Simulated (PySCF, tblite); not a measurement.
# C7H14O3: Lewis adducts

Wanted: Lewis adducts for C7H14O3 (`CCCCOC(=O)[C@H](C)O`).

Computed with tblite 0.8.0 and PySCF 2.14.0 and routines of our own; the level stands in each step. Atoms count from 0.

## (1) The system as given

24 atoms, charge 0, multiplicity 1; geometry from: start built from the parent or by distance geometry.

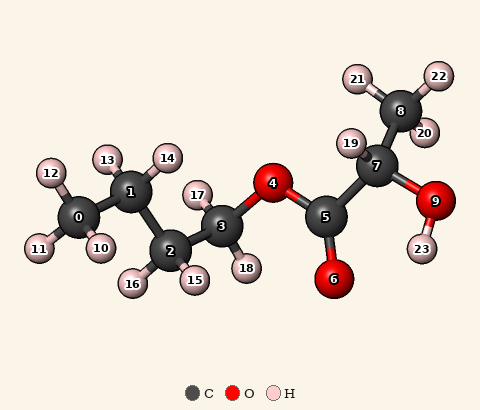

The starting geometry (carbon dark grey, oxygen red, hydrogen pink).

## (2) Geometry optimisation with GFN2-xTB

What the job is given:

```
{"job": {"kind": "relax", "xc": "GFN2-xTB", "basis": "xTB"}, "charge": 0, "multiplicity": 1}
C     -3.528700    -0.491000    -0.161800
C     -2.307900     0.391900    -0.136200
C     -1.369300     0.105900    -1.309900
C     -0.149900     1.021000    -1.331000
O      0.632200     0.800000    -0.112600
C      1.518600    -0.221700    -0.178600
O      1.690800    -0.978200    -1.126800
C      2.293800    -0.356100     1.160800
C      2.947400     0.929600     1.582400
O      3.297000    -1.360900     1.067100
H     -3.290800    -1.551800    -0.144700
H     -4.136100    -0.296300    -1.062500
H     -4.193200    -0.273900     0.725200
H     -2.586500     1.436500    -0.110600
H     -1.767200     0.203600     0.822100
H     -1.089200    -0.937800    -1.274900
H     -1.940700     0.285500    -2.240600
H     -0.447900     2.049300    -1.325300
H      0.455600     0.845700    -2.201200
H      1.576600    -0.703100     1.920500
H      3.628700     1.302800     0.821400
H      2.196900     1.729400     1.759100
H      3.530400     0.807800     2.522800
H      3.015900    -1.990100     0.350600
```

Launch:

```
OMP_NUM_THREADS=1 python redox_run.py task.json out
```

One launch serves the whole session: the jobs run in the order shown.

Output:

```text
step      E/eV     max force
  0    -934.22197    1.900
  1    -934.39380    1.534
  2    -934.41146    1.015
  3    -934.42815    0.302
  4    -934.43876    0.270
  5    -934.44676    0.330
  6    -934.45337    0.202
  7    -934.45666    0.165
  8    -934.45882    0.154
  9    -934.46093    0.163
 10    -934.46353    0.128
 11    -934.46635    0.142
 12    -934.46915    0.115
 13    -934.47194    0.157
 14    -934.47478    0.158
 15    -934.47750    0.124
 16    -934.47994    0.112
 17    -934.48209    0.100
 18    -934.48395    0.093
 19    -934.48548    0.085
 20    -934.48679    0.085
 21    -934.48806    0.091
 22    -934.48921    0.165
 23    -934.48965    0.251
 24    -934.49108    0.059
 25    -934.49171    0.051
 26    -934.49231    0.047
 27    -934.49272    0.040
 28    -934.49316    0.040
 29    -934.49352    0.039
 30    -934.49383    0.038
 31    -934.49407    0.033
 32    -934.49431    0.028
 33    -934.49450    0.030
 34    -934.49470    0.035
 35    -934.49491    0.037
 36    -934.49515    0.032
 37    -934.49540    0.040
 38    -934.49568    0.044
 39    -934.49601    0.044
 40    -934.49639    0.044
 41    -934.49681    0.041
 42    -934.49725    0.050
 43    -934.49774    0.058
 44    -934.49827    0.059
 45    -934.49876    0.087
 46    -934.49918    0.125
 47    -934.49975    0.059
 48    -934.50045    0.035
 49    -934.50075    0.033
 50    -934.50095    0.032
 51    -934.50104    0.030
 52    -934.50116    0.027
 53    -934.50125    0.021
 54    -934.50133    0.017
 55    -934.50140    0.020
 56    -934.50147    0.021
 57    -934.50157    0.023
 58    -934.50169    0.022
 59    -934.50180    0.022
 60    -934.50190    0.024
 61    -934.50201    0.031
 62    -934.50211    0.025
 63    -934.50220    0.016
 64    -934.50226    0.021
 65    -934.50233    0.026
 66    -934.50241    0.025
 67    -934.50250    0.024
 68    -934.50257    0.028
 69    -934.50264    0.023
 70    -934.50269    0.017
 71    -934.50274    0.014
 72    -934.50278    0.011
 73    -934.50281    0.014
 74    -934.50283    0.013
 75    -934.50286    0.014
 76    -934.50289    0.016
 77    -934.50294    0.020
 78    -934.50300    0.024
 79    -934.50312    0.035
 80    -934.50329    0.036
 81    -934.50347    0.042
 82    -934.50362    0.032
 83    -934.50377    0.040
 84    -934.50390    0.034
 85    -934.50403    0.025
 86    -934.50413    0.021
 87    -934.50419    0.017
 88    -934.50425    0.021
 89    -934.50431    0.020
 90    -934.50435    0.019
 91    -934.50440    0.019
 92    -934.50446    0.017
 93    -934.50453    0.020
 94    -934.50459    0.017
 95    -934.50465    0.020
 96    -934.50470    0.018
 97    -934.50476    0.015
 98    -934.50482    0.016
 99    -934.50486    0.016
100    -934.50489    0.017
101    -934.50494    0.022
102    -934.50500    0.024
103    -934.50506    0.022
104    -934.50513    0.023
105    -934.50519    0.017
106    -934.50525    0.015
107    -934.50530    0.013
108    -934.50533    0.017
109    -934.50536    0.013
110    -934.50540    0.014
111    -934.50546    0.015
112    -934.50552    0.013
113    -934.50555    0.012
114    -934.50558    0.012
115    -934.50562    0.012
116    -934.50567    0.014
117    -934.50571    0.016
118    -934.50575    0.015
119    -934.50579    0.014
120    -934.50584    0.014
121    -934.50591    0.015
122    -934.50598    0.016
123    -934.50605    0.018
124    -934.50613    0.018
125    -934.50620    0.017
126    -934.50626    0.015
127    -934.50630    0.011
128    -934.50633    0.010
129    -934.50636    0.011
130    -934.50639    0.011
131    -934.50641    0.009
```

Along the way: (not every step is listed)

| step | energy from step 0 (eV) | largest force (eV/Å) |
| --- | --- | --- |
| 0 | 0.0000 | 1.9005 |
| 1 | -0.1718 | 1.5336 |
| 2 | -0.1895 | 1.0152 |
| 3 | -0.2062 | 0.3018 |
| 4 | -0.2168 | 0.2703 |
| 5 | -0.2248 | 0.3295 |
| 6 | -0.2314 | 0.2016 |
| 7 | -0.2347 | 0.1654 |
| 8 | -0.2368 | 0.1543 |
| 19 | -0.2635 | 0.0849 |
| 30 | -0.2719 | 0.0381 |
| 41 | -0.2748 | 0.0407 |
| 52 | -0.2792 | 0.0266 |
| 63 | -0.2802 | 0.0164 |
| 74 | -0.2809 | 0.0134 |
| 85 | -0.2821 | 0.0247 |
| 96 | -0.2827 | 0.0179 |
| 107 | -0.2833 | 0.0133 |
| 118 | -0.2838 | 0.0148 |
| 126 | -0.2843 | 0.0145 |
| 127 | -0.2843 | 0.0112 |
| 128 | -0.2844 | 0.0102 |
| 129 | -0.2844 | 0.0114 |
| 130 | -0.2844 | 0.0108 |
| 131 | -0.2844 | 0.0092 |

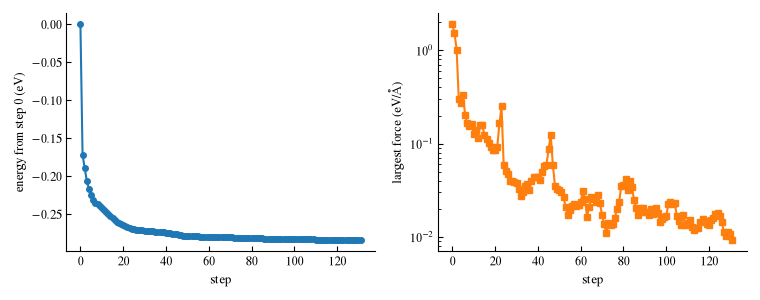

Energy and largest force along the relaxation.

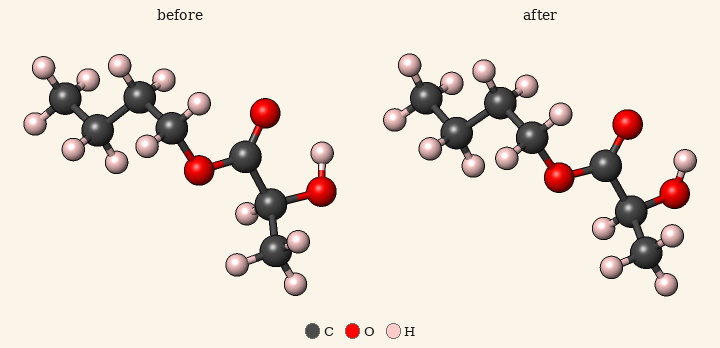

Before and after, at one scale.

Close pairs (by a distance rule), those that changed most:

```
  bond  before (Å)  after (Å)  change (Å)
C0–H12       1.129      1.087      -0.042
 C7–C8       1.503      1.536      +0.033
 C3–O4       1.465      1.432      -0.033
 O4–C5       1.354      1.324      -0.030
 C5–C7       1.553      1.524      -0.029
C8–H22       1.113      1.086      -0.027
C8–H21       1.111      1.086      -0.025
C1–H14       1.116      1.092      -0.025
```

The final coordinates are the input of the step that follows.

## (3) Vibrational analysis with GFN2-xTB

What the job is given:

```
{"job": {"kind": "ir", "xc": "GFN2-xTB", "basis": "xTB"}, "charge": 0, "multiplicity": 1}
C     -3.600112    -0.563447    -0.246307
C     -2.407788     0.379903    -0.151930
C     -1.405958     0.128693    -1.276780
C     -0.186607     1.039929    -1.177495
O      0.568167     0.774695     0.010142
C      1.488874    -0.174634    -0.058295
O      1.758514    -0.821865    -1.040600
C      2.248139    -0.348110     1.251711
C      3.138073     0.886283     1.461140
O      2.995753    -1.530854     1.201247
H     -3.276143    -1.597788    -0.156660
H     -4.104715    -0.444805    -1.202830
H     -4.313978    -0.357846     0.547461
H     -2.754772     1.414424    -0.205583
H     -1.909498     0.246677     0.810280
H     -1.068916    -0.909451    -1.248193
H     -1.882904     0.300267    -2.243233
H     -0.484478     2.087439    -1.098700
H      0.464377     0.897549    -2.045870
H      1.534799    -0.431096     2.080323
H      3.818457     1.003653     0.620354
H      2.522474     1.775870     1.554435
H      3.724175     0.752687     2.365702
H      3.110599    -1.760081     0.264794
```

Output:

```text
mode    cm-1     km/mol
  1      22.8      2.08
  2      45.4      0.32
  3      58.0      1.47
  4      76.4      0.06
  5     114.7      1.02
  6     180.1      0.06
  7     195.6      2.39
  8     207.1      1.08
  9     236.0      0.43
 10     275.6     13.54
 11     315.1     59.27
 12     339.9     23.96
 13     372.2     69.95
 14     390.2     35.36
 15     470.6      0.50
 16     531.4      2.16
 17     655.1     17.01
 18     713.6     25.17
 19     781.3      9.73
 20     840.8     13.75
 21     879.8      2.82
 22     894.5     10.38
 23     944.4      5.62
 24     963.6      1.90
 25     987.3     11.36
 26    1033.8     16.22
 27    1066.5      8.58
 28    1080.1      9.57
 29    1098.3      1.93
 30    1130.5     33.46
 31    1136.8    136.81
 32    1144.8     20.54
 33    1172.7    177.18
 34    1204.7    139.74
 35    1229.1     50.64
 36    1248.0     39.27
 37    1274.1      0.89
 38    1277.2      0.31
 39    1303.1      3.14
 40    1325.8     11.59
 41    1346.1     52.23
 42    1366.1      0.88
 43    1385.7      6.96
 44    1417.0      1.45
 45    1432.3      1.81
 46    1473.9      4.36
 47    1476.9      1.97
 48    1487.5      6.71
 49    1496.3      0.07
 50    1502.8      3.37
 51    1505.4      2.53
 52    1761.3    401.98
 53    2920.7     24.74
 54    2947.8     15.63
 55    2969.9     16.80
 56    2976.8      1.02
 57    2986.5     19.39
 58    2991.7     52.46
 59    2997.6     45.10
 60    3032.9     54.36
 61    3035.8     21.62
 62    3037.7     47.78
 63    3043.4     30.50
 64    3053.6     13.09
 65    3056.5     20.62
 66    3411.2     57.17
ZPE 534.314  H(298)-E 569.383  G(298)-E 435.168 kJ/mol  S 450.16 J/(mol K)
```

Which atoms move in the most intense modes:

```csv
cm⁻¹,km/mol,atoms
315,59.3,"O6 27 %, H23 18 %"
372,70.0,"H23 48 %, O6 17 %, O9 11 %"
1137,136.8,"H19 31 %, C7 21 %, O9 21 %"
1173,177.2,"C5 22 %, O4 21 %, H19 20 %"
1205,139.7,"H23 22 %, C7 21 %, C5 17 %"
1761,402.0,"C5 63 %, O6 35 %"
3033,54.4,"H11 78 %, H10 11 %"
3411,57.2,H23 94 %
```

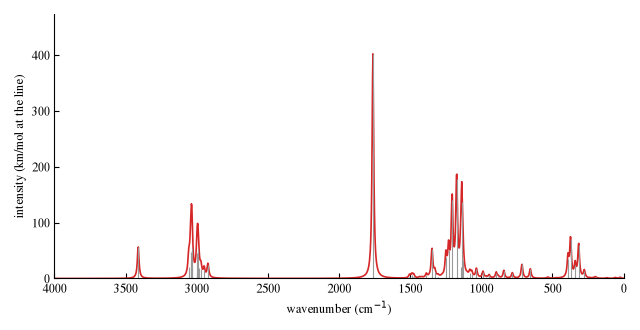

The infrared spectrum from these modes, unscaled. Lines are broadened to a width of 14 cm⁻¹ (Lorentzian).

## (4) Optimising the geometry at PBE0-D3(BJ)/ma-def2-SVP

The job, as its differences from that of step 3:

```diff
@@ -1,2 +1,2 @@
-{"job": {"kind": "ir", "xc": "GFN2-xTB", "basis": "xTB"}, "charge": 0, "multiplicity": 1}
+{"job": {"xc": "PBE0", "basis": "ma-def2-SVP", "d3": "d3bj", "grid": 1, "kind": "geom"}, "charge": 0, "multiplicity": 1}
 C     -3.600112    -0.563447    -0.246307
```

Output:

```text
step   0  E = -499.96270446  max force = 0.015507
step   1  E = -499.96480150  max force = 0.003018
step   2  E = -499.96499037  max force = 0.001749
step   3  E = -499.96506633  max force = 0.001435
step   4  E = -499.96507928  max force = 0.000772
step   5  E = -499.96506116  max force = 0.000313
step   6  E = -499.96504372  max force = 0.000419
step   7  E = -499.96506042  max force = 0.000285
step   8  E = -499.96506303  max force = 0.000130
step   9  E = -499.96506509  max force = 0.000075
step  10  E = -499.96506435  max force = 0.000049
step  11  E = -499.96506287  max force = 0.000058
optimisation converged
```

Run time: 5.5 min. Hardware: 1 thread of Arm Neoverse V2, shared host; peak memory 1.2 GiB.

Relaxation path:

| step | energy from step 0 (eV) | largest force component (eV/Å) |
| --- | --- | --- |
| 0 | 0.0000 | 0.7974 |
| 1 | -0.0571 | 0.1552 |
| 2 | -0.0622 | 0.0899 |
| 3 | -0.0643 | 0.0738 |
| 4 | -0.0646 | 0.0397 |
| 5 | -0.0641 | 0.0161 |
| 6 | -0.0637 | 0.0215 |
| 7 | -0.0641 | 0.0147 |
| 8 | -0.0642 | 0.0067 |
| 9 | -0.0642 | 0.0039 |
| 10 | -0.0642 | 0.0025 |
| 11 | -0.0642 | 0.0030 |

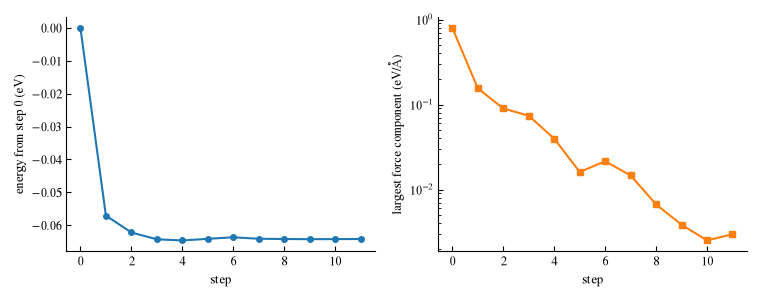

Energy and largest force along the relaxation.

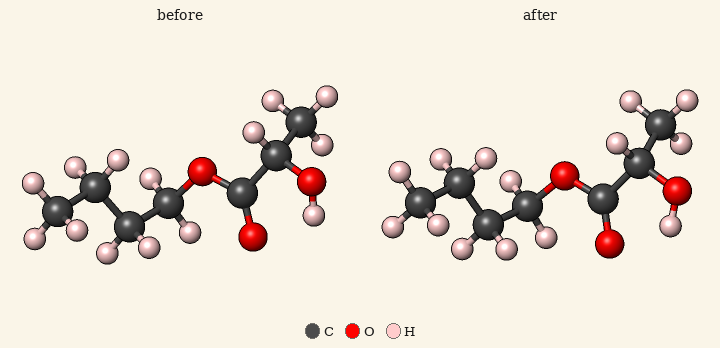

Before and after, at one scale.

Close pairs (by a distance rule), those that changed most:

```
  bond  before (Å)  after (Å)  change (Å)
C0–H10       1.088      1.102      +0.014
C0–H11       1.088      1.102      +0.014
 C7–C8       1.536      1.522      -0.014
C0–H12       1.087      1.101      +0.013
C8–H21       1.086      1.099      +0.013
C2–H16       1.091      1.104      +0.013
C8–H22       1.086      1.099      +0.013
C8–H20       1.088      1.100      +0.012
```

The final coordinates are the input of the step that follows.

```
                         at the end point                value
  point group (found at 0.08 Å tolerance)                   C1
rotational constants (GHz, main isotopes)  2.442, 0.581, 0.579
                        dipole moment (D)                 3.35
```

## (5) Single point (C7H14O3): wB97X-D3(BJ)/ma-def2-SVP

Geometry: PBE0-D3(BJ)/ma-def2-SVP.

What the job is given:

```
{"job": {"kind": "sp", "xc": "wB97X", "basis": "ma-def2-SVP", "d3": "d3bj", "grid": 2}, "charge": 0, "multiplicity": 1}
C     -3.562282    -0.520849     0.028801
C     -2.333923     0.374861     0.014675
C     -1.458706     0.165708    -1.213926
C     -0.224576     1.042867    -1.251427
O      0.633335     0.802144    -0.127549
C      1.502777    -0.192119    -0.217443
O      1.647917    -0.895949    -1.190160
C      2.325477    -0.378809     1.044639
C      3.106197     0.877605     1.404085
O      3.174734    -1.473622     0.879241
H     -3.280522    -1.586004     0.031067
H     -4.194706    -0.349664    -0.857287
H     -4.183313    -0.340589     0.919276
H     -2.644072     1.433964     0.062847
H     -1.733572     0.196747     0.922502
H     -1.150709    -0.890713    -1.291984
H     -2.038965     0.379379    -2.129029
H     -0.489750     2.106787    -1.172552
H      0.349031     0.879998    -2.175274
H      1.598671    -0.589544     1.855193
H      3.796115     1.148163     0.590699
H      2.429155     1.721421     1.597593
H      3.701537     0.684368     2.307289
H      3.014459    -1.818676    -0.012925
```

Output:

```text
coarse grid: 19544 points
cycle   1  E = -500.4087862326  dE =  1.686e+00  |g| = 1.027e+00  |ddm| = 5.563e+00
cycle   2  E = -500.3508163636  dE =  5.797e-02  |g| = 1.244e+00  |ddm| = 2.857e+00
cycle   3  E = -500.6209706523  dE = -2.702e-01  |g| = 1.304e-01  |ddm| = 1.661e+00
cycle   4  E = -500.6234114056  dE = -2.441e-03  |g| = 7.559e-02  |ddm| = 2.225e-01
cycle   5  E = -500.6244736180  dE = -1.062e-03  |g| = 1.068e-02  |ddm| = 9.904e-02
cycle   6  E = -500.6245040383  dE = -3.042e-05  |g| = 3.453e-03  |ddm| = 2.540e-02
cycle   7  E = -500.6245079216  dE = -3.883e-06  |g| = 1.017e-03  |ddm| = 1.024e-02
final grid: 187288 points
cycle   8  E = -500.7143178078  dE = -4.285e-05  |g| = 8.301e-03  |ddm| = 6.849e-02
cycle   9  E = -500.7143170316  dE =  7.761e-07  |g| = 8.965e-03  |ddm| = 1.569e-02
cycle  10  E = -500.7143308900  dE = -1.386e-05  |g| = 5.428e-04  |ddm| = 8.331e-03
cycle  11  E = -500.7143309395  dE = -4.953e-08  |g| = 3.721e-04  |ddm| = 1.124e-03
cycle  12  E = -500.7143309661  dE = -2.658e-08  |g| = 1.063e-04  |ddm| = 7.403e-04
cycle  13  E = -500.7143309687  dE = -2.591e-09  |g| = 1.941e-05  |ddm| = 1.553e-04
converged SCF energy = -500.7143309687
```

Run time: 23 s. Hardware: 1 thread of Arm Neoverse V2, shared host; peak memory 1.2 GiB.

[end of part 1 of 4]
